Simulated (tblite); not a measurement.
Geometry relaxation of C$_{2}$H$_{9}$Si$_{2}$

System: C$_{2}$H$_{9}$Si$_{2}$, multiplicity 2.
Method: GFN2-xTB geometry optimisation, gas phase (tblite 0.8.0).

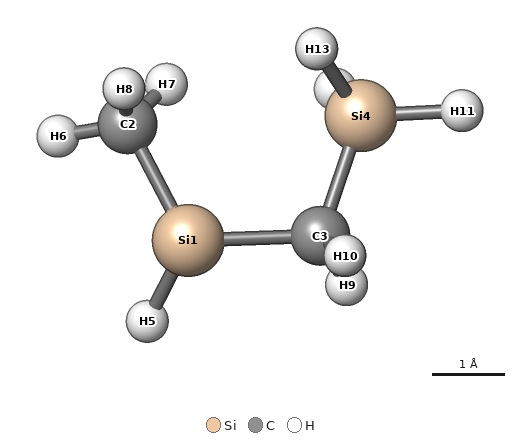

Fig. 1: The starting structure (ball-and-stick view, seen at a tilt; atoms are numbered from 1 in the order of the input). Bond lengths as drawn: C–H 1.02 to 1.06 Å, C–Si 1.81 to 1.84 Å and H–Si 1.40 to 1.45 Å.

### Input file
```
{"job": {"kind": "relax", "xc": "GFN2-xTB", "basis": "xTB"}, "charge": 0, "multiplicity": 2}
Si    -0.389862     0.270587     0.531086
C      1.311142     0.656429     1.130238
C     -0.693607    -1.493391     0.106368
Si     0.848925    -2.437977     0.238361
H     -0.967089     1.228075    -0.367792
H      1.526961     1.677940     0.959052
H      1.994529     0.086932     0.605386
H      1.360155     0.433502     2.129229
H     -1.052830    -1.544967    -0.870712
H     -1.420467    -1.877799     0.759493
H      0.577089    -3.811620     0.037735
H      1.815268    -2.011342    -0.683563
H      1.376271    -2.251721     1.578689
```

The first line tells a small driver script what to run in tblite; the rest is the geometry in Å.

Hardware: 1 CPU thread, shared host.

Launch command:
```bash
OMP_NUM_THREADS=1 python <driver script> task.json out
```

### The program's output
```
step      E/eV     max force
  0    -332.63440    2.421
  1    -332.92613    1.463
  2    -333.08378    0.755
  3    -333.13640    0.483
  4    -333.15930    0.383
  5    -333.17379    0.248
  6    -333.18480    0.292
  7    -333.19406    0.259
  8    -333.20101    0.209
  9    -333.20583    0.184
 10    -333.21053    0.178
 11    -333.21581    0.216
 12    -333.22021    0.164
 13    -333.22310    0.134
 14    -333.22545    0.132
 15    -333.22823    0.148
 16    -333.23166    0.183
 17    -333.23477    0.130
 18    -333.23672    0.094
 19    -333.23802    0.113
 20    -333.23950    0.136
 21    -333.24139    0.161
 22    -333.24356    0.138
 23    -333.24563    0.103
 24    -333.24725    0.111
 25    -333.24846    0.116
 26    -333.24958    0.104
 27    -333.25076    0.100
 28    -333.25202    0.100
 29    -333.25314    0.108
 30    -333.25392    0.087
 31    -333.25447    0.069
 32    -333.25497    0.074
 33    -333.25540    0.079
 34    -333.25571    0.060
 35    -333.25595    0.051
 36    -333.25626    0.075
 37    -333.25676    0.094
 38    -333.25740    0.085
 39    -333.25796    0.055
 40    -333.25832    0.034
 41    -333.25856    0.038
 42    -333.25885    0.058
 43    -333.25925    0.064
 44    -333.25970    0.050
 45    -333.26014    0.047
 46    -333.26057    0.053
 47    -333.26101    0.053
 48    -333.26140    0.044
 49    -333.26188    0.052
 50    -333.26262    0.069
 51    -333.26356    0.094
 52    -333.26460    0.095
 53    -333.26569    0.063
 54    -333.26645    0.068
 55    -333.26690    0.111
 56    -333.26773    0.082
 57    -333.26882    0.058
 58    -333.27043    0.081
 59    -333.27151    0.085
 60    -333.27230    0.067
 61    -333.27289    0.065
 62    -333.27340    0.053
 63    -333.27378    0.047
 64    -333.27410    0.043
 65    -333.27448    0.051
 66    -333.27486    0.046
 67    -333.27522    0.035
 68    -333.27551    0.035
 69    -333.27567    0.048
 70    -333.27578    0.026
 71    -333.27593    0.035
 72    -333.27629    0.043
 73    -333.27654    0.043
 74    -333.27680    0.040
 75    -333.27698    0.037
 76    -333.27720    0.034
 77    -333.27750    0.039
 78    -333.27781    0.050
 79    -333.27806    0.047
 80    -333.27827    0.036
 81    -333.27855    0.044
 82    -333.27911    0.064
 83    -333.28013    0.081
 84    -333.28147    0.079
 85    -333.28237    0.059
 86    -333.28293    0.064
 87    -333.28331    0.132
 88    -333.28410    0.080
 89    -333.28527    0.079
 90    -333.28673    0.092
 91    -333.28836    0.105
 92    -333.28972    0.086
 93    -333.29075    0.119
 94    -333.29206    0.117
 95    -333.29311    0.081
 96    -333.29420    0.079
 97    -333.29628    0.078
 98    -333.29760    0.101
 99    -333.29919    0.136
100    -333.30037    0.122
101    -333.30115    0.151
102    -333.30212    0.141
103    -333.30309    0.089
104    -333.30390    0.064
105    -333.30468    0.072
106    -333.30499    0.057
107    -333.30545    0.040
108    -333.30569    0.039
109    -333.30597    0.039
110    -333.30626    0.044
111    -333.30662    0.052
112    -333.30696    0.056
113    -333.30726    0.041
114    -333.30749    0.038
115    -333.30765    0.024
116    -333.30771    0.037
117    -333.30777    0.031
118    -333.30783    0.025
119    -333.30793    0.020
120    -333.30799    0.017
121    -333.30804    0.014
122    -333.30808    0.012
123    -333.30811    0.011
124    -333.30814    0.011
125    -333.30816    0.009
126    -333.30817    0.008
127    -333.30819    0.009
128    -333.30820    0.009
129    -333.30821    0.010
130    -333.30823    0.010
131    -333.30825    0.011
132    -333.30827    0.011
133    -333.30829    0.016
134    -333.30831    0.011
135    -333.30833    0.010
136    -333.30836    0.010
137    -333.30838    0.009
138    -333.30840    0.009
139    -333.30841    0.008
140    -333.30844    0.010
141    -333.30847    0.013
142    -333.30850    0.014
143    -333.30853    0.017
144    -333.30856    0.017
145    -333.30859    0.015
146    -333.30863    0.015
147    -333.30868    0.017
148    -333.30877    0.021
149    -333.30889    0.027
150    -333.30904    0.027
151    -333.30915    0.022
152    -333.30920    0.017
153    -333.30923    0.018
154    -333.30925    0.012
155    -333.30927    0.005
```

### Trajectory as extended XYZ (Å, eV, eV/Å), 17 of the 27 frames kept, from step=0 to step=155
```
13
Properties=species:S:1:pos:R:3:forces:R:3 step=0 energy=-332.63440
Si   -0.3899    0.2706    0.5311   -1.2140   1.1910   0.5080
C     1.3111    0.6564    1.1302   -0.8380   0.9170  -0.9610
C    -0.6936   -1.4934    0.1064   -0.1950   0.5470   0.1890
Si    0.8489   -2.4380    0.2384    0.8840  -0.9970   1.1380
H    -0.9671    1.2281   -0.3678   -0.1260   0.3490  -0.5150
H     1.5270    1.6779    0.9591    0.2910   1.0280   0.0580
H     1.9945    0.0869    0.6054    1.5770  -1.0680  -0.9470
H     1.3602    0.4335    2.1292    0.4610  -0.3440   2.3510
H    -1.0528   -1.5450   -0.8707   -0.8130  -0.1750  -1.5760
H    -1.4205   -1.8778    0.7595   -1.0290  -0.6820   0.6920
H     0.5771   -3.8116    0.0377   -0.1580  -1.1370  -0.1820
H     1.8153   -2.0113   -0.6836    1.0000   0.4470  -1.0400
H     1.3763   -2.2517    1.5787    0.1590  -0.0760   0.2850
13
Properties=species:S:1:pos:R:3:forces:R:3 step=12 energy=-333.22021
Si   -0.4939    0.3644    0.5866    0.0720  -0.0360   0.1430
C     1.2934    0.7266    1.1492   -0.0100  -0.0220  -0.0210
C    -0.7241   -1.4779    0.1194    0.0190  -0.0260  -0.0140
Si    0.8656   -2.5131    0.2608   -0.0210  -0.0050  -0.0730
H    -0.9457    1.2759   -0.4721    0.0570  -0.0260  -0.0450
H     1.5635    1.7716    1.0097   -0.0850  -0.0620   0.0260
H     1.9859    0.1200    0.5628   -0.0200   0.1370   0.0580
H     1.4586    0.4794    2.1983   -0.0490   0.0450  -0.1450
H    -1.1095   -1.5351   -0.9011    0.0410   0.0260   0.0270
H    -1.4862   -1.9530    0.7399    0.0130   0.0930   0.0210
H     0.6070   -3.9297    0.0241   -0.0660  -0.0890  -0.0330
H     1.8494   -2.0545   -0.7227    0.0140   0.0000  -0.0590
H     1.4224   -2.3499    1.5989    0.0350  -0.0340   0.1150
13
Properties=species:S:1:pos:R:3:forces:R:3 step=18 energy=-333.23672
Si   -0.4950    0.3594    0.6145   -0.0020   0.0100  -0.0370
C     1.2774    0.7579    1.1513    0.0840   0.0040   0.0420
C    -0.7105   -1.4771    0.1331    0.0160  -0.0430   0.0180
Si    0.8629   -2.5463    0.2560   -0.0030  -0.0010  -0.0080
H    -0.8856    1.2412   -0.4906   -0.0460   0.0400  -0.0640
H     1.5187    1.8081    1.0286   -0.0680   0.0630  -0.0070
H     1.9747    0.1844    0.5457    0.0690   0.0220  -0.0080
H     1.4616    0.5025    2.1889    0.0250  -0.0300   0.0560
H    -1.0914   -1.5048   -0.8905    0.0250  -0.0420   0.0370
H    -1.4899   -1.9281    0.7482    0.0190  -0.0470  -0.0070
H     0.5900   -3.9658    0.0077   -0.0660   0.0460  -0.0200
H     1.8410   -2.0880   -0.7410   -0.0370  -0.0170   0.0320
H     1.4326   -2.4185    1.6018   -0.0160  -0.0060  -0.0340
13
Properties=species:S:1:pos:R:3:forces:R:3 step=30 energy=-333.25392
Si   -0.4662    0.3509    0.5872    0.0720   0.0380   0.0300
C     1.2851    0.8158    1.1654    0.0090   0.0110   0.0090
C    -0.6956   -1.4948    0.1537    0.0140   0.0410   0.0070
Si    0.8521   -2.5922    0.2543   -0.0120  -0.0100  -0.0230
H    -0.8465    1.2044   -0.5483   -0.0070  -0.0030  -0.0140
H     1.4347    1.8902    1.0994   -0.0120  -0.0140  -0.0130
H     2.0352    0.3339    0.5393   -0.0220   0.0260   0.0030
H     1.4869    0.5272    2.1930   -0.0410  -0.0450  -0.0140
H    -1.0738   -1.5328   -0.8698   -0.0460  -0.0400   0.0300
H    -1.4721   -1.9386    0.7779    0.0050   0.0190  -0.0190
H     0.4785   -3.9771   -0.0420    0.0130  -0.0270   0.0070
H     1.8224   -2.1428   -0.7474    0.0350   0.0030  -0.0010
H     1.4458   -2.5194    1.5907   -0.0080   0.0010  -0.0030
13
Properties=species:S:1:pos:R:3:forces:R:3 step=36 energy=-333.25626
Si   -0.4535    0.3554    0.5789   -0.0030  -0.0230   0.0200
C     1.2874    0.8324    1.1691   -0.0030  -0.0160  -0.0050
C    -0.6917   -1.4918    0.1553    0.0070  -0.0390  -0.0010
Si    0.8488   -2.6035    0.2475   -0.0030   0.0020  -0.0230
H    -0.8385    1.1936   -0.5616   -0.0120   0.0430  -0.0600
H     1.4241    1.9092    1.1206   -0.0120  -0.0170   0.0270
H     2.0441    0.3729    0.5354    0.0030   0.0000   0.0060
H     1.4807    0.5195    2.1913    0.0020  -0.0050  -0.0220
H    -1.0899   -1.5479   -0.8599    0.0020   0.0280   0.0060
H    -1.4647   -1.9297    0.7878    0.0170   0.0190   0.0420
H     0.4632   -3.9872   -0.0490    0.0230   0.0140   0.0020
H     1.8317   -2.1560   -0.7459   -0.0070  -0.0120   0.0130
H     1.4448   -2.5421    1.5840   -0.0160   0.0060  -0.0030
13
Properties=species:S:1:pos:R:3:forces:R:3 step=48 energy=-333.26140
Si   -0.4449    0.3726    0.5264    0.0150   0.0050   0.0330
C     1.2806    0.8363    1.1687   -0.0020   0.0070  -0.0110
C    -0.6860   -1.4868    0.1656   -0.0050  -0.0120   0.0220
Si    0.8505   -2.6075    0.2365   -0.0090  -0.0060  -0.0160
H    -0.8061    1.1963   -0.6347    0.0290  -0.0060  -0.0330
H     1.3978    1.9163    1.2011    0.0030  -0.0300   0.0080
H     2.0570    0.4352    0.5175   -0.0270   0.0120   0.0220
H     1.4613    0.4550    2.1700    0.0050  -0.0060  -0.0280
H    -1.1476   -1.5661   -0.8200    0.0250  -0.0270  -0.0060
H    -1.4163   -1.9025    0.8605   -0.0320  -0.0020   0.0170
H     0.4751   -3.9913   -0.0756   -0.0120   0.0260   0.0190
H     1.8462   -2.1775   -0.7494    0.0040   0.0390   0.0110
H     1.4189   -2.5553    1.5871    0.0060   0.0030  -0.0380
13
Properties=species:S:1:pos:R:3:forces:R:3 step=60 energy=-333.27230
Si   -0.4364    0.3952    0.4277   -0.0220   0.0440  -0.0270
C     1.2544    0.8206    1.1732    0.0040   0.0120  -0.0080
C    -0.7043   -1.4811    0.2166    0.0040   0.0160   0.0030
Si    0.8505   -2.5770    0.2243    0.0110  -0.0100   0.0320
H    -0.6294    1.1326   -0.8320    0.0100  -0.0500   0.0190
H     1.3454    1.8828    1.3784    0.0070   0.0090  -0.0320
H     2.0428    0.5438    0.4738    0.0180   0.0190   0.0620
H     1.4330    0.2918    2.1040    0.0070  -0.0280  -0.0020
H    -1.2411   -1.6375   -0.7186   -0.0250   0.0160  -0.0450
H    -1.3693   -1.8500    0.9974   -0.0180  -0.0180   0.0300
H     0.4663   -3.9513   -0.1139    0.0330   0.0120  -0.0050
H     1.8382   -2.0911   -0.7449   -0.0400  -0.0100  -0.0030
H     1.4365   -2.5542    1.5679    0.0120  -0.0120  -0.0240
13
Properties=species:S:1:pos:R:3:forces:R:3 step=66 energy=-333.27486
Si   -0.4282    0.4003    0.4032    0.0200  -0.0090  -0.0200
C     1.2488    0.8319    1.1782    0.0260   0.0150   0.0020
C    -0.7094   -1.4789    0.2307   -0.0200   0.0030   0.0140
Si    0.8426   -2.5806    0.2257    0.0050  -0.0080  -0.0030
H    -0.5769    1.0899   -0.8870    0.0000  -0.0130  -0.0010
H     1.3154    1.8892    1.4203    0.0040  -0.0370   0.0160
H     2.0552    0.6033    0.4821   -0.0130  -0.0080   0.0220
H     1.4306    0.2639    2.0866   -0.0130   0.0440  -0.0060
H    -1.2650   -1.6401   -0.6953    0.0140  -0.0110   0.0330
H    -1.3601   -1.8355    1.0309   -0.0090   0.0070  -0.0150
H     0.4604   -3.9500   -0.1312    0.0130   0.0000   0.0050
H     1.8178   -2.0852   -0.7484   -0.0050   0.0080  -0.0270
H     1.4553   -2.5835    1.5578   -0.0210   0.0080  -0.0190
13
Properties=species:S:1:pos:R:3:forces:R:3 step=78 energy=-333.27781
Si   -0.4072    0.3990    0.3665   -0.0010   0.0100  -0.0230
C     1.2481    0.8316    1.1924   -0.0090   0.0160   0.0110
C    -0.7208   -1.4789    0.2484    0.0080  -0.0090  -0.0040
Si    0.8348   -2.5747    0.2107    0.0000   0.0130  -0.0240
H    -0.5178    1.0305   -0.9584    0.0330  -0.0010   0.0370
H     1.3033    1.8834    1.4592   -0.0050  -0.0130  -0.0230
H     2.0746    0.6192    0.5155   -0.0100  -0.0100   0.0220
H     1.4078    0.2532    2.0987   -0.0200   0.0100  -0.0250
H    -1.3011   -1.6595   -0.6576   -0.0100   0.0120   0.0130
H    -1.3528   -1.8084    1.0737    0.0080  -0.0180   0.0070
H     0.4844   -3.9529   -0.1428   -0.0130   0.0050   0.0030
H     1.7731   -2.0519   -0.7877    0.0000  -0.0170   0.0080
H     1.4599   -2.5658    1.5350    0.0200   0.0020  -0.0030
13
Properties=species:S:1:pos:R:3:forces:R:3 step=90 energy=-333.28673
Si   -0.3760    0.3858    0.3206    0.0060   0.0210  -0.0580
C     1.2219    0.8494    1.2390   -0.0190  -0.0290  -0.0250
C    -0.7297   -1.4886    0.2743   -0.0300  -0.0060  -0.0170
Si    0.8255   -2.5799    0.1496    0.0020   0.0200  -0.0120
H    -0.3391    0.9543   -1.0401   -0.0150  -0.0450   0.0700
H     1.2679    1.9164    1.4266    0.0070   0.0590   0.0160
H     2.0956    0.5858    0.6432   -0.0380  -0.0370   0.0330
H     1.3051    0.3421    2.1957   -0.0080  -0.0100  -0.0130
H    -1.3801   -1.6771   -0.5833    0.0460  -0.0020   0.0500
H    -1.2998   -1.8030    1.1522    0.0530   0.0560  -0.0510
H     0.4667   -3.9692   -0.1502   -0.0050   0.0230   0.0040
H     1.7023   -2.0659   -0.9091   -0.0240  -0.0320   0.0140
H     1.5261   -2.5253    1.4351    0.0250  -0.0200  -0.0110
13
Properties=species:S:1:pos:R:3:forces:R:3 step=96 energy=-333.29420
Si   -0.3404    0.3746    0.2750    0.0040   0.0080   0.0170
C     1.1816    0.8751    1.2971   -0.0080   0.0240   0.0490
C    -0.7260   -1.4909    0.2930    0.0210   0.0010   0.0250
Si    0.8186   -2.5822    0.0768   -0.0060  -0.0330   0.0030
H    -0.1566    0.8595   -1.0994   -0.0360  -0.0020  -0.0340
H     1.2481    1.9584    1.3618    0.0410  -0.0330   0.0200
H     2.0968    0.5145    0.8296   -0.0250  -0.0080  -0.0280
H     1.1634    0.4842    2.3114   -0.0700   0.0040  -0.0360
H    -1.4457   -1.7033   -0.4982    0.0460   0.0250  -0.0340
H    -1.2246   -1.7747    1.2213    0.0470   0.0290   0.0120
H     0.4390   -3.9777   -0.1496   -0.0210  -0.0230   0.0060
H     1.6138   -2.1217   -1.0654   -0.0200   0.0140   0.0050
H     1.6183   -2.4911    1.3002    0.0280  -0.0070  -0.0030
13
Properties=species:S:1:pos:R:3:forces:R:3 step=108 energy=-333.30569
Si   -0.3052    0.3943    0.1988    0.0030  -0.0100   0.0270
C     1.1210    0.9053    1.3426    0.0210  -0.0130  -0.0080
C    -0.6741   -1.4672    0.3241   -0.0270  -0.0180  -0.0070
Si    0.8220   -2.6043    0.0217    0.0000   0.0030  -0.0060
H    -0.0335    0.7784   -1.1915    0.0040   0.0270  -0.0180
H     1.2504    1.9835    1.3623   -0.0020  -0.0150   0.0160
H     2.0555    0.4661    0.9944   -0.0120   0.0050   0.0130
H     0.9602    0.5673    2.3633   -0.0040   0.0290  -0.0250
H    -1.4539   -1.7113   -0.3974   -0.0040   0.0010  -0.0240
H    -1.0941   -1.7011    1.3030    0.0080   0.0050   0.0180
H     0.3731   -3.9892   -0.1399    0.0050  -0.0080   0.0160
H     1.5309   -2.1871   -1.1902   -0.0070   0.0050  -0.0250
H     1.7342   -2.5101    1.1624    0.0150  -0.0110   0.0220
13
Properties=species:S:1:pos:R:3:forces:R:3 step=120 energy=-333.30799
Si   -0.2968    0.3920    0.2018    0.0030  -0.0080  -0.0130
C     1.1084    0.9117    1.3672   -0.0020  -0.0030   0.0100
C    -0.6647   -1.4717    0.3188   -0.0010   0.0070   0.0010
Si    0.8266   -2.6102   -0.0076   -0.0020   0.0000   0.0070
H    -0.0118    0.7928   -1.1829    0.0010   0.0010   0.0100
H     1.2989    1.9791    1.3048    0.0020  -0.0120   0.0010
H     2.0296    0.3920    1.1061   -0.0110   0.0120   0.0030
H     0.8802    0.6768    2.4034    0.0090   0.0020  -0.0100
H    -1.4537   -1.7131   -0.3943    0.0070   0.0040  -0.0030
H    -1.0699   -1.7071    1.3039    0.0020  -0.0020   0.0010
H     0.3800   -4.0025   -0.0980    0.0000  -0.0070  -0.0050
H     1.4747   -2.2237   -1.2641   -0.0060  -0.0070   0.0080
H     1.7851   -2.4912    1.0947    0.0000   0.0130  -0.0090
13
Properties=species:S:1:pos:R:3:forces:R:3 step=126 energy=-333.30817
Si   -0.2939    0.3903    0.2005   -0.0010   0.0010   0.0060
C     1.1044    0.9121    1.3732    0.0030  -0.0070   0.0010
C    -0.6646   -1.4725    0.3198    0.0050  -0.0020  -0.0050
Si    0.8250   -2.6117   -0.0118    0.0030   0.0010  -0.0050
H    -0.0002    0.7926   -1.1813    0.0010  -0.0040   0.0010
H     1.3080    1.9757    1.2948   -0.0020   0.0020   0.0040
H     2.0221    0.3790    1.1284    0.0000   0.0030  -0.0010
H     0.8663    0.6964    2.4110   -0.0010   0.0000  -0.0040
H    -1.4537   -1.7125   -0.3936   -0.0010   0.0000   0.0030
H    -1.0687   -1.7074    1.3056    0.0020   0.0010  -0.0080
H     0.3856   -4.0072   -0.0922   -0.0030   0.0020   0.0050
H     1.4589   -2.2315   -1.2772   -0.0050  -0.0040  -0.0010
H     1.7971   -2.4786    1.0763   -0.0020   0.0060   0.0020
13
Properties=species:S:1:pos:R:3:forces:R:3 step=138 energy=-333.30840
Si   -0.2815    0.3877    0.1915   -0.0010   0.0030   0.0020
C     1.0948    0.9198    1.3855    0.0020   0.0030   0.0050
C    -0.6589   -1.4728    0.3208    0.0030   0.0060  -0.0020
Si    0.8225   -2.6164   -0.0281    0.0000   0.0000   0.0040
H     0.0413    0.7715   -1.1888    0.0000   0.0040  -0.0030
H     1.3047    1.9817    1.2981   -0.0070  -0.0060   0.0000
H     2.0152    0.3804    1.1676    0.0050  -0.0010  -0.0050
H     0.8342    0.7191    2.4209   -0.0030  -0.0020   0.0010
H    -1.4596   -1.7138   -0.3790   -0.0010   0.0020  -0.0010
H    -1.0477   -1.7026    1.3138   -0.0040   0.0000  -0.0010
H     0.3778   -4.0116   -0.0743    0.0050  -0.0010   0.0040
H     1.4281   -2.2566   -1.3128   -0.0030  -0.0050  -0.0020
H     1.8156   -2.4618    1.0383    0.0040  -0.0030  -0.0020
13
Properties=species:S:1:pos:R:3:forces:R:3 step=144 energy=-333.30856
Si   -0.2744    0.3889    0.1891   -0.0020  -0.0070  -0.0030
C     1.0895    0.9243    1.3953   -0.0020  -0.0030  -0.0060
C    -0.6546   -1.4708    0.3186   -0.0030  -0.0070  -0.0010
Si    0.8204   -2.6214   -0.0360    0.0000   0.0040  -0.0020
H     0.0607    0.7665   -1.1902    0.0010   0.0070   0.0020
H     1.3018    1.9844    1.2996    0.0030   0.0160   0.0060
H     2.0112    0.3816    1.1914    0.0050  -0.0050   0.0010
H     0.8164    0.7340    2.4293    0.0000  -0.0060   0.0010
H    -1.4589   -1.7073   -0.3789    0.0030  -0.0080   0.0040
H    -1.0404   -1.7014    1.3126   -0.0060   0.0080  -0.0040
H     0.3787   -4.0183   -0.0493   -0.0040   0.0000   0.0000
H     1.4030   -2.2830   -1.3369   -0.0030  -0.0040  -0.0020
H     1.8331   -2.4529    1.0091    0.0070   0.0050   0.0050
13
Properties=species:S:1:pos:R:3:forces:R:3 step=155 energy=-333.30927
Si   -0.2681    0.3936    0.1801   -0.0050   0.0000   0.0010
C     1.0903    0.9172    1.3979    0.0010   0.0000   0.0030
C    -0.6561   -1.4648    0.3059   -0.0010  -0.0030   0.0010
Si    0.8190   -2.6211   -0.0287   -0.0020   0.0000  -0.0020
H     0.0753    0.7822   -1.1939    0.0000   0.0000  -0.0010
H     1.2664    1.9879    1.3573    0.0020  -0.0040   0.0010
H     2.0275    0.4171    1.1584    0.0020   0.0020   0.0010
H     0.8343    0.6627    2.4227    0.0000   0.0020  -0.0050
H    -1.4535   -1.7025   -0.3990    0.0040   0.0000   0.0010
H    -1.0542   -1.6894    1.2965   -0.0010   0.0010   0.0000
H     0.3825   -4.0191    0.0212    0.0000   0.0020   0.0000
H     1.3719   -2.3313   -1.3541    0.0020  -0.0020   0.0010
H     1.8513   -2.4078    0.9894   -0.0020   0.0010  -0.0020
```

### Results in brief

```json
{"quantity": "outcome", "value": "converged"}
{"quantity": "total energy", "value": "−333.3093 eV"}
{"quantity": "wall time", "value": "2.4 s"}
{"quantity": "peak memory", "value": "0.18 GiB"}
```

Hardware used: one thread of Arm Neoverse V1. The machine was shared with other jobs.
